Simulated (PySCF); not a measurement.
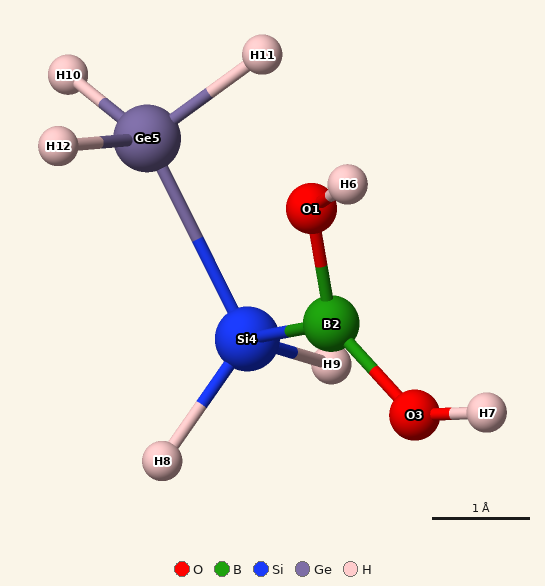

Figure 1. The structure (ball-and-stick view, seen at a tilt; atoms are numbered from 1 in the order of the input). Sticks mark near contacts. Bond lengths as drawn: B–O 1.34 to 1.39 Å, B–Si 1.98 Å, Ge–H 1.50 to 1.57 Å, Ge–Si 2.33 Å, H–O 0.96 Å and H–Si 1.56 to 1.62 Å.

## NMR shielding calculation of GeBSiH$_{7}$O$_{2}$

System: GeBSiH$_{7}$O$_{2}$.
Method: GIAO PBE0/pcSseg-1 NMR shielding, non-relativistic, gas phase (PySCF 2.14.0).

The geometry comes from this level: GFN2-xTB, MD frame at 800 fs, 600 K. It belongs to a series of runs on one base structure; here: MD frame at 800 fs, 600 K. Figures and captions count atoms from 1; the log counts them from 0 in places.

The input
```
{"job": {"kind": "nmr", "xc": "PBE0", "basis": "pcSseg-1", "pop": false}, "charge": 0, "multiplicity": 1}
O     -1.144400     0.990600     1.851000
B     -1.401200    -0.209500     1.323300
O     -2.373600    -1.071400     1.812600
Si    -0.077500    -0.721300    -0.061300
Ge     1.154700     1.256400    -0.040000
H     -1.675500     1.376500     2.554200
H     -2.829900    -1.164800     2.648200
H     -0.997200    -1.006700    -1.287700
H      0.856900    -2.036900     0.116700
H      2.400900     1.624500    -0.796200
H      1.386800     1.382400     1.463100
H      0.081100     2.326800    -0.434100
```

The first line tells a small driver script what to run in PySCF; the rest is the geometry in Å.

Machine: 1 CPU thread, shared host.

Run as:
```bash
OMP_NUM_THREADS=1 python <driver script> task.json out
```

The program's output
```
coarse grid: 46672 points
cycle   1  E = -2545.0802928670  dE = -2.718e-01  |g| = 1.175e+00  |ddm| = 3.138e+00
cycle   2  E = -2544.9502690493  dE =  1.300e-01  |g| = 1.415e+00  |ddm| = 1.719e+00
cycle   3  E = -2545.2357843476  dE = -2.855e-01  |g| = 1.496e-01  |ddm| = 1.162e+00
cycle   4  E = -2545.2392934716  dE = -3.509e-03  |g| = 5.037e-02  |ddm| = 9.617e-02
cycle   5  E = -2545.2395576465  dE = -2.642e-04  |g| = 8.012e-03  |ddm| = 3.383e-02
cycle   6  E = -2545.2395674187  dE = -9.772e-06  |g| = 2.452e-03  |ddm| = 8.296e-03
final grid: 96192 points
cycle   7  E = -2545.2395771699  dE =  1.578e-06  |g| = 3.940e-03  |ddm| = 4.240e-03
cycle   8  E = -2545.2395722663  dE =  4.904e-06  |g| = 6.630e-03  |ddm| = 6.421e-03
cycle   9  E = -2545.2395798777  dE = -7.611e-06  |g| = 2.241e-04  |ddm| = 4.052e-03
cycle  10  E = -2545.2395798918  dE = -1.411e-08  |g| = 3.279e-05  |ddm| = 2.982e-04
cycle  11  E = -2545.2395798919  dE = -9.777e-11  |g| = 2.699e-06  |ddm| = 2.263e-05
```

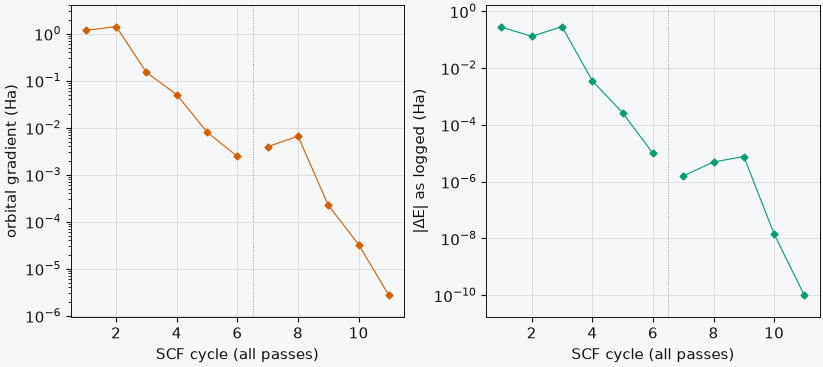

Figure 2. Convergence of the self-consistent field: orbital gradient and size of the energy change against the SCF cycle. The dotted line marks the change from a coarse to the final integration grid. The first 6 cycles use a coarse grid, the final grid takes over at cycle 7, and the field converges after 11 cycles in all.

```
converged SCF energy = -2545.2395798919

GIAO shielding tensors (ppm)
atom      isotropic    diamagn.    paramagn.     s11        s22        s33       span
  0 O      170.557     389.836    -219.279     69.931    190.952    250.788    180.857
  1 B       72.206     198.290    -126.083     57.430     68.154     91.034     33.604
  2 O      215.541     384.997    -169.456    122.828    241.183    282.613    159.786
  3 Si     447.107     879.879    -432.772    408.252    427.845    505.223     96.971
  4 Ge    1661.967    2759.527   -1097.561   1598.778   1650.454   1736.668    137.891
  5 H       26.880      30.057      -3.176     21.677     22.095     36.869     15.192
  6 H       27.100      29.373      -2.272     20.508     21.711     39.082     18.573
  7 H       26.894      27.202      -0.308     23.870     24.633     32.180      8.310
  8 H       26.030      26.197      -0.167     22.602     23.800     31.688      9.086
  9 H       28.120      29.547      -1.427     21.730     21.833     40.798     19.067
 10 H       27.658      29.983      -2.325     20.342     24.869     37.763     17.421
 11 H       27.461      29.345      -1.885     21.049     23.778     37.555     16.506
```

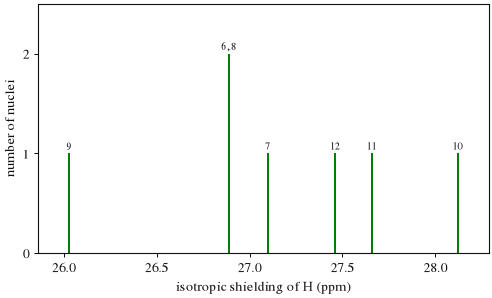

Figure 3. Isotropic shieldings of the hydrogen nuclei in this fixed geometry, labelled by atom number; shielding grows to the right, so chemical shift grows to the left. The least shielded is H9 (26.0 ppm), the most shielded H10 (28.1 ppm).

Key numbers

| quantity | value |
| --- | --- |
| outcome | converged |
| total energy | −2545.239580 hartree |
| HOMO | −7.67 eV |
| LUMO | −0.43 eV |
| dipole moment | 3.60 D |
| isotropic shielding, O | 170.6 to 215.5 ppm |
| isotropic shielding, B | 72.2 ppm |
| isotropic shielding, Si | 447.1 ppm |
| isotropic shielding, Ge | 1662.0 ppm |
| isotropic shielding, H | 26.0 to 28.1 ppm |
| wall time | 39 s |
| peak memory | 0.75 GiB |

Notes

Spin–orbit coupling is left out, which matters for the heavy atoms.

Hardware: one thread of Intel Xeon at 2.5 GHz. The machine was shared with other jobs.
